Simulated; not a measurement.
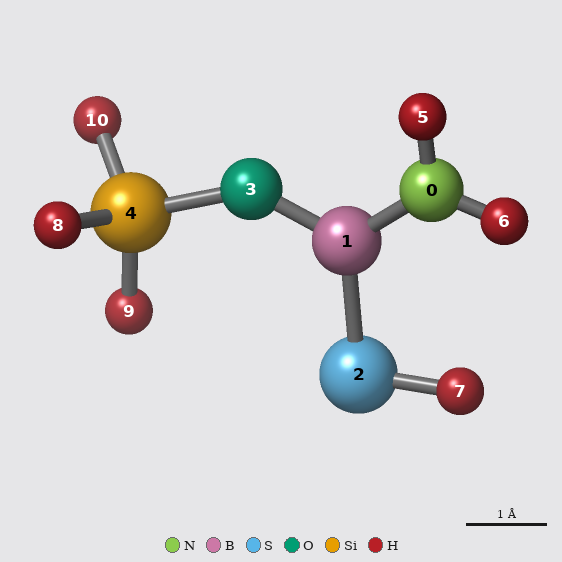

The picture shows the input geometry. Atoms are numbered from 0, in the order of the input.

Input file:

```yaml
crystal:
  periodic: [false, false, false]
  atoms:
    - {symbol: N, position_ang: [0.720380, 1.819559, 0.567795]}
    - {symbol: B, position_ang: [0.521147, 0.488993, 0.178140]}
    - {symbol: S, position_ang: [1.900603, -0.720850, 0.036471]}
    - {symbol: O, position_ang: [-0.747091, 0.071754, -0.110918]}
    - {symbol: Si, position_ang: [-1.510385, -1.319681, -0.530969]}
    - {symbol: H, position_ang: [-0.054442, 2.456536, 0.636416]}
    - {symbol: H, position_ang: [1.611750, 2.218252, 0.792995]}
    - {symbol: H, position_ang: [2.878339, 0.111692, 0.423207]}
    - {symbol: H, position_ang: [-2.325391, -1.788038, 0.617374]}
    - {symbol: H, position_ang: [-0.530502, -2.370276, -0.908809]}
    - {symbol: H, position_ang: [-2.399011, -1.024939, -1.681099]}
basis:
  gaussian: {orbitals: def2-SVP}
hamiltonian: {xc: {name: PBE}}
md: {timestep: 0.5 fs, n_steps: 30, ensemble: nvt_nose_hoover, temperature: 300, initial_velocities: maxwell_boltzmann, seed: 404}
```

Command:

```sh
dft run in.yaml --threads 2 --pin off --events-out ev --progress --plain --max-ram 31744MiB --backend cpu
```

What the program printed (its end):

```
mean field -23004.82755728 eV, -845.4118194978 hartree, gradient 2.4e-5 eV, S^2 0.000000; 1 other end points of the search recorded, 0 dependent functions left out
the calculation of the forces begins
reference -23004.82759698 eV, -845.4118209566 hartree; 28, 28 occupied and 80, 80 virtual orbitals, 1218 factors
md step    30: t =    15.00 fs  T =   161.5 K  F+E_penalty+E_count = -23004.82755728 eV  E_kin = 0.187824 eV  conserved = -23004.64085616 eV  (29 SCF iters)
Total energy: -23004.82759698 eV, -845.4118209566 hartree
Atom 0 at     0.664732     1.846402     0.573767 Å, force     0.307408     1.825511    -0.228356 eV/Å
Atom 1 at     0.533677     0.478181     0.248264 Å, force     0.049981     0.351741    -0.517435 eV/Å
Atom 2 at     1.927796    -0.750950     0.016889 Å, force    -0.886741    -0.439981     0.016845 eV/Å
Atom 3 at    -0.760885     0.117082    -0.049377 Å, force    -0.243330    -1.034599     0.043230 eV/Å
Atom 4 at    -1.513880    -1.328320    -0.543219 Å, force     0.498849     0.815488    -0.037468 eV/Å
Atom 5 at    -0.075725     2.522091     0.280128 Å, force     0.145893    -0.976406     0.385493 eV/Å
Atom 6 at     1.521944     2.412730     0.599876 Å, force     0.113162    -0.684746     0.157344 eV/Å
Atom 7 at     2.998951    -0.006403     0.297899 Å, force     0.388622     0.610643     0.206276 eV/Å
Atom 8 at    -2.525182    -1.730160     0.462692 Å, force    -0.198499    -0.119578     0.232684 eV/Å
Atom 9 at    -0.494741    -2.386270    -0.773866 Å, force     0.131714    -0.291350     0.049444 eV/Å
Atom 10 at    -2.154183    -0.987203    -1.834302 Å, force    -0.307060    -0.056723    -0.308057 eV/Å
Dipole moment:     0.072011     0.378438    -0.021790 e Å
```

The calculation finished and met its thresholds.

The run behind this (11 atoms in its input) took 42 s of wall time on 2 threads of AMD EPYC 7R13. The host was shared with other jobs. The program was a development build.
